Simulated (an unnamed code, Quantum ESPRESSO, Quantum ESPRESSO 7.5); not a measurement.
# BaS(001): dielectric constant from slabs in a field

Aim: the dielectric constant along the normal from slabs of two thicknesses in a field, starting with BaS(001), 5 layers.

Calculated with Quantum ESPRESSO 7.5; plane-wave DFT, PBE, PseudoDojo norm-conserving pseudopotentials (geometry by the unnamed code with PAW datasets; geometry under PBE).

**1. Starting point**

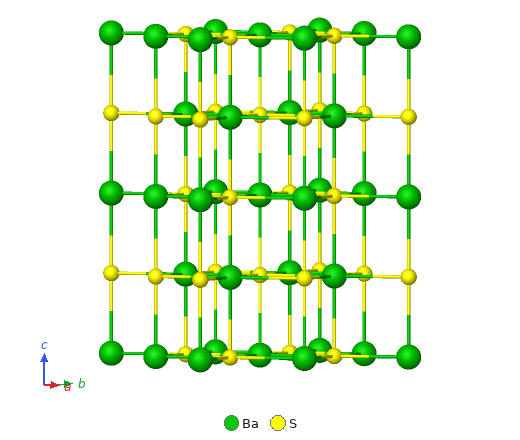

Start, viewed from the side, with the c axis up; barium green, sulfur yellow. 2×2×1 cells are drawn. Some periodic images of atoms are drawn too.

The cell holds 10 atoms: 5 Ba and 5 S. Its edges and angles: a = 4.561 Å, b = 4.561 Å, c = 28.900 Å, α = 90.0°, β = 90.0°, γ = 90.0°. It derives from BaS. Vacuum lies along c.

**2. Geometry from the unnamed code, 5 layers**

The geometry comes first, from a plane-wave PAW code, so that the later runs on this slab share one structure.

File input.yaml:

```yaml
crystal:
  lattice:
    - [4.5608387387, 0.0, 0.0]
    - [0.0, 4.5608387387, 0.0]
    - [0.0, 0.0, 28.9]
  atoms:
    - { symbol: Ba, position: [0.0, 0.0, 0.276816609] }
    - { symbol: S, position: [0.5, 0.5, 0.276816609] }
    - { symbol: Ba, position: [0.5, 0.5, 0.3884083045] }
    - { symbol: S, position: [0.0, 0.0, 0.3884083045] }
    - { symbol: Ba, position: [0.0, 0.0, 0.5] }
    - { symbol: S, position: [0.5, 0.5, 0.5] }
    - { symbol: Ba, position: [0.5, 0.5, 0.6115916955] }
    - { symbol: S, position: [0.0, 0.0, 0.6115916955] }
    - { symbol: Ba, position: [0.0, 0.0, 0.723183391] }
    - { symbol: S, position: [0.5, 0.5, 0.723183391] }
kpoints:
  mp_grid: { grid: [4, 4, 1] }
hamiltonian:
  xc: pbe
scf:
  occupations: { method: fixed }
  convergence: { dr2_threshold: 1.0e-09 }
efield:
  axis: 3
  dipole_correction: true
  ramp_position: 0.97
  ramp_width: 0.04
relax:
  f_tol: 0.003
output:
  write_potential: true
  write_density: true
  volumetric_format: npy
```

Run with:

```sh
$ dft run input.yaml --threads 8 --pin off --max-ram 16384MiB --backend cpu --events-out ev --progress --plain --runs-dir out
```

Numbers of over 12 decimals in the logs are rounded to 6 here.

What it wrote:

```text
Engine: dft, aarch64-unknown-linux-gnu
Pseudopotentials: kind: paw
Pseudopotential: Ba, paw, valence charge 10, recommended cutoff 420 eV (normal), Ba.paw
Pseudopotential: S, paw, valence charge 6, recommended cutoff 420 eV (normal), S.paw
Functional definition: PBE
  parameter kappa = 0.804
  parameter beta = 0.066725
  exchange = pbe_x(kappa = kappa, mu = beta*pi^2/3)
  correlation = pbe_c(beta = beta)
Crystal: 10 atoms, lattice volume = 601.156 Å³
Basis set: ecut = 420 eV, 11777 PW (Γ), exchange–correlation on 64×64×400 points (8 copies of the dense FFT grid, shifted against one another)
Bands: 50, of which v1, the nominal top of the filled ones, is band 40 counted from 1 (39 counted from 0)
Symmetry: 8 space group operations
k-points: 6 of 16
Non-local potential: Ba, projectors of the file, l = 0: 3, l = 1: 2, l = 2: 2, l = 3: 2
Non-local potential: S, projectors of the file, l = 0: 2, l = 1: 2, l = 2: 2
PAW form: soft (Blöchl's): semilocal exchange-correlation on the pseudo side does not see the compensation charge
PAW one-centre angular grid: Ba, 194 points (default); XC on 64 Gauss nodes
PAW one-centre angular grid: S, 110 points (default); XC on 64 Gauss nodes
Initial density: superposition of atomic densities (neutral atoms: chi_scale 0, normalization atom), corrected by the library's trained network
Initial wavefunctions: pseudopotential atomic-orbital guess
Functional: x = pbe(κ = 0.804, μ = 0.219515), c = pbe(β = 0.066725)
SCF iter   1: F=—  HF=-34278.470332 eV  |F-HF|=—  |Δ(HF+E_count)|=         —  Δρ=6.70e-4  dr2=8.56e-3  ethr=1.77e-3  p=0.002 e·Å  D=5.68e-4 V/Å  ΔV_dip=-0.02 eV  dr2_dipole=5.22e-6  V_vac-E_F(+/−)=4.17/4.19 eV  ⟨swp⟩=7.7  Hψ=1421  notcnv=0  defer=41
efield: sawtooth ramp at fractional position 0.9700 (set: `efield.ramp_position`, or a place that a band, a saddle search or an elastic batch's reference lends), width 0.0400; the density the first Hamiltonian is built on has a dipole p = 0.002 e·Å; the dipole correction subtracts the counter field D = 5.68e-4 V/Å, which shifts the + side's vacuum level by -0.02 eV against the − side's; the planar-averaged density in the ramp window peaks in size at 4.9e-5 e/Å³
preconditioner: auto → Resta (q_TF=auto, 1.949 Å⁻¹)  ε∞=2.3  [insulator: Δε(μ)=2.220 eV  Ē_g=10.924 eV  n_scr=72 (ndim 8)  ℏωp=12.7 eV  f_vac=0.416  ε∞_Penn≈2.3  vacuum switching on, ρ_ref=8.7e-3 e/Å³]
SCF iter   2: F=—  HF=-34278.471050 eV  |F-HF|=—  |Δ(HF+E_count)|=   7.18e-4  Δρ=2.60e-4  dr2=5.79e-4  ethr=1.07e-5  p=0.000 e·Å  D=1.67e-5 V/Å  ΔV_dip=-0.00 eV  dr2_dipole=3.66e-7  V_vac-E_F(+/−)=4.19/4.19 eV  ⟨swp⟩=6.0  Hψ=631  notcnv=0  defer=48
density mixer auto → msr1: gapped (density of states about μ 0.04 of a free-electron gas's, 72 screened modes)
SCF iter   3: F=—  HF=-34278.471915 eV  |F-HF|=—  |Δ(HF+E_count)|=   8.65e-4  Δρ=1.32e-4  dr2=1.52e-4  ethr=7.23e-7  p=0.000 e·Å  D=4.27e-5 V/Å  ΔV_dip=-0.00 eV  dr2_dipole=3.12e-11  V_vac-E_F(+/−)=4.18/4.18 eV  ⟨swp⟩=4.0  Hψ=406  notcnv=0  defer=48
SCF iter   4: F=—  HF=-34278.472412 eV  |F-HF|=—  |Δ(HF+E_count)|=   4.97e-4  Δρ=3.28e-5  dr2=2.66e-5  ethr=1.89e-7  p=-0.000 e·Å  D=-4.53e-5 V/Å  ΔV_dip=0.00 eV  dr2_dipole=9.81e-8  V_vac-E_F(+/−)=4.19/4.18 eV  ⟨swp⟩=3.2  Hψ=506  notcnv=0  defer=48
SCF iter   5: F=—  HF=-34278.472410 eV  |F-HF|=—  |Δ(HF+E_count)|=   2.69e-6  Δρ=1.16e-5  dr2=6.91e-7  ethr=3.33e-8  p=0.000 e·Å  D=2.08e-6 V/Å  ΔV_dip=-0.00 eV  dr2_dipole=1.56e-9  V_vac-E_F(+/−)=4.18/4.18 eV  ⟨swp⟩=2.2  Hψ=368  notcnv=0  defer=48
SCF iter   6: F=—  HF=-34278.472408 eV  |F-HF|=—  |Δ(HF+E_count)|=   1.69e-6  Δρ=2.42e-6  dr2=8.06e-8  ethr=8.63e-10  p=-0.000 e·Å  D=-9.91e-6 V/Å  ΔV_dip=0.00 eV  dr2_dipole=5.02e-9  V_vac-E_F(+/−)=4.19/4.19 eV  ⟨swp⟩=2.2  Hψ=517  notcnv=0  defer=47
SCF iter   7: F=—  HF=-34278.472408 eV  |F-HF|=—  |Δ(HF+E_count)|=   4.03e-8  Δρ=8.72e-7  dr2=8.64e-9  ethr=1.01e-10  p=0.000 e·Å  D=5.06e-6 V/Å  ΔV_dip=-0.00 eV  dr2_dipole=1.15e-9  V_vac-E_F(+/−)=4.19/4.19 eV  ⟨swp⟩=2.2  Hψ=410  notcnv=0  defer=47
SCF iter   8: F=—  HF=-34278.472408 eV  |F-HF|=—  |Δ(HF+E_count)|=   4.89e-9  Δρ=2.67e-7  dr2=1.10e-9  ethr=1.25e-12  p=-0.000 e·Å  D=-2.86e-6 V/Å  ΔV_dip=0.00 eV  dr2_dipole=5.52e-10  V_vac-E_F(+/−)=4.19/4.19 eV  ⟨swp⟩=8.5  Hψ=1902  notcnv=0
SCF iter   9: F=-34278.472408 eV  HF=-34278.472408 eV  |F-HF|=1.96e-10  |Δ(HF+E_count)|=  3.42e-10  Δρ=1.24e-7  dr2=2.56e-10  ethr=1.25e-12  p=0.000 e·Å  D=1.40e-6 V/Å  ΔV_dip=-0.00 eV  dr2_dipole=5.36e-11  V_vac-E_F(+/−)=4.19/4.19 eV  ⟨swp⟩=8.2  Hψ=1638  notcnv=0
SCF 1 converged in 9 iterations: F = -34278.472408 eV  dr2 = 2.56e-10
  greatest PAW one-centre occupation: 0.955 electrons in one spin orbital (limit 2), on the Ba atom at site 6 (counted from 0), in its partial waves of l = 0
relax step   1: F+E_penalty+E_count = -34278.47240811 eV  Δ(F+E_penalty+E_count) = +0.000e0 eV  max|allowed force component| = 1.973e-1 eV/Å  Δτ_max = 0.0000 Å  (9 SCF iters, accepted)
Initial density: handed on by an earlier stage of this run
Initial wavefunctions: those handed on with the density
iter 1 solved again at ethr=9.11e-5 eV; its pass at ethr=3.10e-3 eV (dr2=7.29e-2 eV) is discarded
SCF iter   1: F=—  HF=-34278.496591 eV  |F-HF|=—  |Δ(HF+E_count)|=         —  Δρ=2.09e-3  dr2=7.57e-2  ethr=9.11e-5  p=0.000 e·Å  D=1.37e-6 V/Å  ΔV_dip=-0.00 eV  dr2_dipole=6.08e-10  V_vac-E_F(+/−)=4.21/4.21 eV  ⟨swp⟩=2.5  Hψ=1189  notcnv=0  defer=44
efield: sawtooth ramp at fractional position 0.9700 (set: `efield.ramp_position`, or a place that a band, a saddle search or an elastic batch's reference lends), width 0.0400; the density the first Hamiltonian is built on has a dipole p = 0.000 e·Å; the dipole correction subtracts the counter field D = 1.37e-6 V/Å, which shifts the + side's vacuum level by -0.00 eV against the − side's; the planar-averaged density in the ramp window peaks in size at 4.2e-7 e/Å³
preconditioner: auto → Resta (q_TF=auto, 1.949 Å⁻¹)  ε∞=2.3  [insulator: Δε(μ)=2.133 eV  Ē_g=10.936 eV  n_scr=72 (ndim 8)  ℏωp=12.7 eV  f_vac=0.426  ε∞_Penn≈2.3  vacuum switching on, ρ_ref=8.7e-3 e/Å³]
SCF iter   2: F=—  HF=-34278.489050 eV  |F-HF|=—  |Δ(HF+E_count)|=   7.54e-3  Δρ=9.62e-4  dr2=7.19e-3  ethr=9.11e-5  p=-0.000 e·Å  D=-2.77e-6 V/Å  ΔV_dip=0.00 eV  dr2_dipole=1.23e-10  V_vac-E_F(+/−)=4.19/4.19 eV  ⟨swp⟩=3.2  Hψ=397  notcnv=0  defer=48  κ⁻¹=1.0e0(r=1)
density mixer auto → broyden: gapped, where msr1 would fit the directions that read negative (density of states about μ 0.04 of a free-electron gas's, 72 screened modes)
[...]
SCF iter   6: F=—  HF=-34278.498661 eV  |F-HF|=—  |Δ(HF+E_count)|=   2.12e-6  Δρ=2.55e-6  dr2=4.03e-8  ethr=1.50e-9  p=0.000 e·Å  D=2.19e-7 V/Å  ΔV_dip=-0.00 eV  dr2_dipole=1.20e-12  V_vac-E_F(+/−)=4.25/4.25 eV  ⟨swp⟩=2.0  Hψ=483  notcnv=0  defer=33  κ⁻¹=1.2e-5(r=5)
SCF iter   7: F=—  HF=-34278.498661 eV  |F-HF|=—  |Δ(HF+E_count)|=   4.19e-8  Δρ=1.10e-6  dr2=7.92e-9  ethr=5.04e-11  p=-0.000 e·Å  D=-7.82e-9 V/Å  ΔV_dip=0.00 eV  dr2_dipole=2.56e-13  V_vac-E_F(+/−)=4.25/4.25 eV  ⟨swp⟩=2.0  Hψ=473  notcnv=0  defer=33  κ⁻¹=3.2e-6(r=6)
SCF iter   8: F=-34278.498661 eV  HF=-34278.498661 eV  |F-HF|=5.46e-10  |Δ(HF+E_count)|=   1.28e-8  Δρ=2.75e-7  dr2=5.79e-10  ethr=1.25e-12  p=0.000 e·Å  D=8.96e-8 V/Å  ΔV_dip=-0.00 eV  dr2_dipole=4.57e-13  V_vac-E_F(+/−)=4.25/4.25 eV  ⟨swp⟩=6.2  Hψ=2008  notcnv=0
SCF 3 converged in 8 iterations: F = -34278.498661 eV  dr2 = 5.79e-10
relax step   3: F+E_penalty+E_count = -34278.49866144 eV  Δ(F+E_penalty+E_count) = -4.338e-3 eV  max|allowed force component| = 1.638e-2 eV/Å  Δτ_max = 0.0220 Å  (8 SCF iters, accepted)
[...]
relax step   4: F+E_penalty+E_count = -34278.49871170 eV  Δ(F+E_penalty+E_count) = -5.026e-5 eV  max|allowed force component| = 3.182e-3 eV/Å  Δτ_max = 0.0044 Å  (7 SCF iters, accepted)
SCF iter   1: F=—  HF=-34278.498714 eV  |F-HF|=—  |Δ(HF+E_count)|=         —  Δρ=7.09e-6  dr2=3.12e-6  ethr=7.14e-9  p=0.000 e·Å  D=4.84e-7 V/Å  ΔV_dip=-0.00 eV  dr2_dipole=1.11e-11  V_vac-E_F(+/−)=4.25/4.25 eV  ⟨swp⟩=3.3  Hψ=708  notcnv=0  defer=46
efield: sawtooth ramp at fractional position 0.9700 (set: `efield.ramp_position`, or a place that a band, a saddle search or an elastic batch's reference lends), width 0.0400; the density the first Hamiltonian is built on has a dipole p = 0.000 e·Å; the dipole correction subtracts the counter field D = 4.84e-7 V/Å, which shifts the + side's vacuum level by -0.00 eV against the − side's; the planar-averaged density in the ramp window peaks in size at 2.1e-7 e/Å³
preconditioner: auto → Resta (q_TF=auto, 1.949 Å⁻¹)  ε∞=2.4  [insulator: Δε(μ)=2.140 eV  Ē_g=10.822 eV  n_scr=72 (ndim 8)  ℏωp=12.7 eV  f_vac=0.423  ε∞_Penn≈2.4  vacuum switching on, ρ_ref=8.5e-3 e/Å³]
SCF iter   2: F=—  HF=-34278.498714 eV  |F-HF|=—  |Δ(HF+E_count)|=   6.25e-7  Δρ=5.02e-6  dr2=2.82e-7  ethr=3.90e-9  p=-0.000 e·Å  D=-7.97e-8 V/Å  ΔV_dip=0.00 eV  dr2_dipole=1.33e-12  V_vac-E_F(+/−)=4.25/4.25 eV  ⟨swp⟩=2.0  Hψ=427  notcnv=0  defer=46  κ⁻¹=1.0e0(r=1)
density mixer auto → broyden: gapped, where msr1 would fit the directions that read negative (density of states about μ 0.04 of a free-electron gas's, 72 screened modes)
SCF iter   3: F=—  HF=-34278.498714 eV  |F-HF|=—  |Δ(HF+E_count)|=   3.73e-8  Δρ=2.63e-6  dr2=7.25e-8  ethr=3.53e-10  p=0.000 e·Å  D=1.01e-7 V/Å  ΔV_dip=-0.00 eV  dr2_dipole=5.42e-13  V_vac-E_F(+/−)=4.25/4.25 eV  ⟨swp⟩=2.0  Hψ=360  notcnv=0  defer=46  κ⁻¹=2.2e-2(r=2)
SCF iter   4: F=—  HF=-34278.498714 eV  |F-HF|=—  |Δ(HF+E_count)|=   5.68e-9  Δρ=7.41e-7  dr2=3.42e-9  ethr=9.06e-11  p=-0.000 e·Å  D=-1.12e-7 V/Å  ΔV_dip=0.00 eV  dr2_dipole=8.16e-13  V_vac-E_F(+/−)=4.25/4.25 eV  ⟨swp⟩=2.0  Hψ=387  notcnv=0  defer=46  κ⁻¹=1.2e-3(r=3)
SCF iter   5: F=-34278.498714 eV  HF=-34278.498714 eV  |F-HF|=2.62e-10  |Δ(HF+E_count)|=   1.56e-9  Δρ=2.69e-7  dr2=3.92e-10  ethr=1.25e-12  p=0.000 e·Å  D=8.52e-8 V/Å  ΔV_dip=-0.00 eV  dr2_dipole=1.28e-13  V_vac-E_F(+/−)=4.25/4.25 eV  ⟨swp⟩=7.0  Hψ=1731  notcnv=0
SCF 5 converged in 5 iterations: F = -34278.498714 eV  dr2 = 3.92e-10
relax step   5: F+E_penalty+E_count = -34278.49871379 eV  Δ(F+E_penalty+E_count) = -2.092e-6 eV  max|allowed force component| = 6.907e-5 eV/Å  Δτ_max = 0.0005 Å  (5 SCF iters, accepted)
NSCF: frozen V_eff on 6 k-points
the band table was solved once a step of the walk had ended and its energy, with any forces and stress, was formed, with the checks that follow a solve (1956 applications of the Hamiltonian). They found nothing against the state; the energy, forces and stress were not computed again (output.eigenvalues in the input reference)
WARN: The output density's exchange-correlation potential varies sharply where the density is thin. Do not read a vacuum level from v_tot or v_xc, or from such a field of the output density. On a cell that repeats whose density bears no net charge and no dipole along the vacuum's axis use v_es (v_loc + v_h of the components); under efield.dipole_correction with no amplitude use v_es + v_field, which holds any externa [...]
SCF converged after 5 iterations
Stability not checked: this state was not tested for a lower state beside it, because the mixer in use, unlike msr1, does not test its closes by its own steps (another_mixer; see scf.mixing.algorithm and scf.lower_state_search)
Free energy (F): -34278.498714 eV
Harris-Foulkes:  -34278.498714 eV  (|F-HF|=2.62e-10)
Internal energy: -34278.498714 eV  (E = F + TS)
E sigma→0 (E₀):  -34278.498714 eV
Fermi energy:    1.290212 eV
Dipole field:    D = 0.000000 V/Å  (p = 0.000001 e·Å, saw-weighted, corrected)
Work function:   Φ+ = 4.2501 eV   Φ− = 4.2501 eV
Levels:          The Fermi level and band energies are counted from a zero that moves with the ramp; work functions are not
--- Per-component energies (eV) ---
  E_band       = -629.915311
  E_kinetic    = 1376.815106
  E_local      = -29988.713207  (includes V_loc(G=0)·N_el)
  E_nonlocal   = 425.373317
  E_hartree    = 14440.604235
  E_xc         = -1330.852148
  E_vxc        = -1121.309640  (∫ρ·V_xc dr)
  E_paw        = -29130.273411  (= ΣΔE_a)
  E_vpaw       = -203.289335  (= ΣTr[D̂ρ^β])
  E_aug_tail   = -0.000000  (compensation charges beyond the density's cutoff)
  E_efield     = 0.000000  (sawtooth field / dipole correction)
  E_vefield    = -0.000008  (∫n·V_field dr)
  E_ewald      = 9928.547394
  E_smearing   = -0.000000  (= −TS)
  E_closure    = 0.000000  (closes the sum)
  Σ components = -34278.498714   (vs F -34278.498714, Δ=0.00e0)
--- Forces (eV/Å), atoms counted from 1 ---
  atom   1  Ba    -0.00000000     0.00000000    -0.00006796
  atom   2  S      0.00000000     0.00000000     0.00001774
  atom   3  Ba     0.00000000     0.00000000     0.00000405
  atom   4  S     -0.00000000     0.00000000     0.00001200
  atom   5  Ba     0.00000000     0.00000000     0.00000134
  atom   6  S     -0.00000000     0.00000000    -0.00000102
  atom   7  Ba    -0.00000000     0.00000000    -0.00000176
  atom   8  S      0.00000000     0.00000000    -0.00001438
  atom   9  Ba    -0.00000000     0.00000000     0.00006912
  atom  10  S     -0.00000000     0.00000000    -0.00001867
  max |Σ_I F_I| component: 4.39e-7 eV/Å
--- Band table (eV; the first three rows and the last of 6) ---
  k-point 0: bands = [... 36 lower, 1.2823, 1.2823, 1.2902, 1.2902, 3.4291, 3.6704, 4.0490, 4.2968, ... 6 higher]
  k-point 1: bands = [... 36 lower, 0.8028, 0.8076, 0.8122, 0.9881, 4.5147, 4.7115, 4.7730, 4.8481, ... 6 higher]
  k-point 2: bands = [... 36 lower, 0.4335, 0.4977, 0.7410, 0.8927, 5.4321, 5.4879, 5.6581, 5.8532, ... 6 higher]
  k-point 5: bands = [... 36 lower, 1.0107, 1.0593, 1.0593, 1.2142, 3.6033, 3.6033, 4.2780, 4.2780, ... 6 higher]
--- Relaxed structure (5 steps of the walk, 5 accepted, 0 SCFs on fresh bases) ---
  F+E_penalty+E_count = -34278.49871379 eV   max|allowed force component| = 6.907e-5 eV/Å
  atoms:
    - { symbol: Ba, position: [0, 0.0, 0.280165] }
    - { symbol: S, position: [0.5, 0.5, 0.279807] }
    - { symbol: Ba, position: [0.5, 0.5, 0.388672] }
    - { symbol: S, position: [0, 0.0, 0.388408] }
    - { symbol: Ba, position: [0, 0.0, 0.500000] }
    - { symbol: S, position: [0.5, 0.5, 0.500000] }
    - { symbol: Ba, position: [0.5, 0.5, 0.611328] }
    - { symbol: S, position: [0, 0.0, 0.611592] }
    - { symbol: Ba, position: [0, 0.0, 0.719835] }
    - { symbol: S, position: [0.5, 0.5, 0.720193] }
```

It took 10 s on 8 threads of Arm Neoverse V2, shared host; peak memory 1.2 GiB; 76 s of CPU time.

The steps of the relaxation:

| step | energy less that of the first step (eV) | largest force component (eV/Å) |
| --- | --- | --- |
| 1 | 0.0000 | 0.1973 |
| 2 | -0.0219 | 0.1064 |
| 3 | -0.0263 | 0.0164 |
| 4 | -0.0263 | 0.0032 |
| 5 | -0.0263 | 0.0001 |

Forces are held to the 8 operations that the run works with; a distortion that breaks them can't arise in this run.

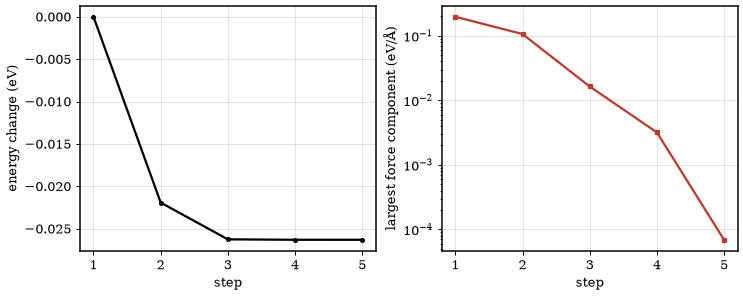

Energy and largest force along the relaxation.

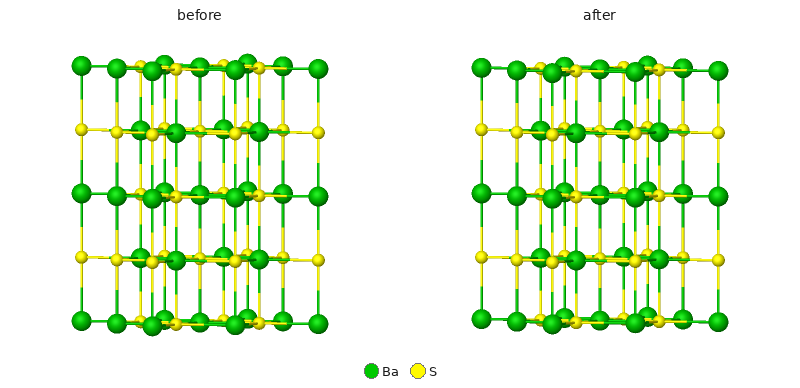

The structure before and after the relaxation, drawn at the same scale.

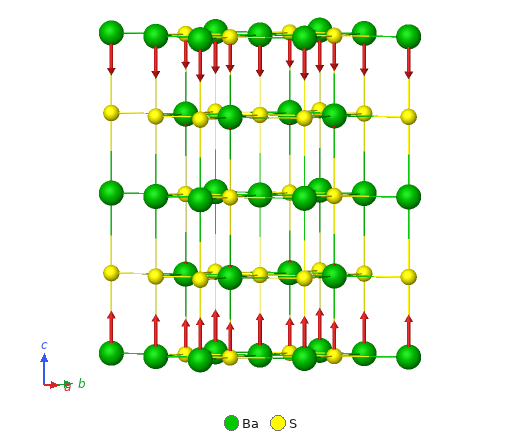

Displacements in the relaxation, exaggerated; the longest in the cell stands for 0.10 Å. 2×2×1 cells are drawn. Some periodic images of atoms are drawn too.

The atoms that moved most (Å):

| atom | dx | dy | dz | length |
| --- | --- | --- | --- | --- |
| Ba9 | 0.000 | 0.000 | -0.097 | 0.097 |
| Ba1 | 0.000 | 0.000 | 0.097 | 0.097 |
| S2 | 0.000 | 0.000 | 0.086 | 0.086 |
| S10 | 0.000 | 0.000 | -0.086 | 0.086 |
| Ba7 | 0.000 | 0.000 | -0.008 | 0.008 |
| Ba3 | 0.000 | 0.000 | 0.008 | 0.008 |

The relaxation lowers the energy by 3 meV an atom.

Read from the output:

* free energy: -34278.4987 eV
* gap by band count: 2.139 eV
* symmetry operations: 8
* dipole along the normal: 1.21e-6 e·Å
* valence top, on the run's zero: 1.290 eV
* vacuum level at the upper face over the valence top of the mesh: 4.250 eV
* vacuum level at the lower face over the valence top of the mesh: 4.250 eV

[end of part 1 of 6]

[Logs are printed without paths, hosts, clocks, repeated set-up lines and the standing remarks that a program may print on its own settings, such as how far it seeks lower states.]

[Hosts, paths, dates, database ids (printed as entryN), source tags and the programs' standing remarks are cut or masked in the printed files.]

[Maps of the electrostatic potential energy from the unnamed code leave out the sawtooth potential of an applied field or a dipole correction, so their vacuum need not be flat; planar profiles and work functions include it.]
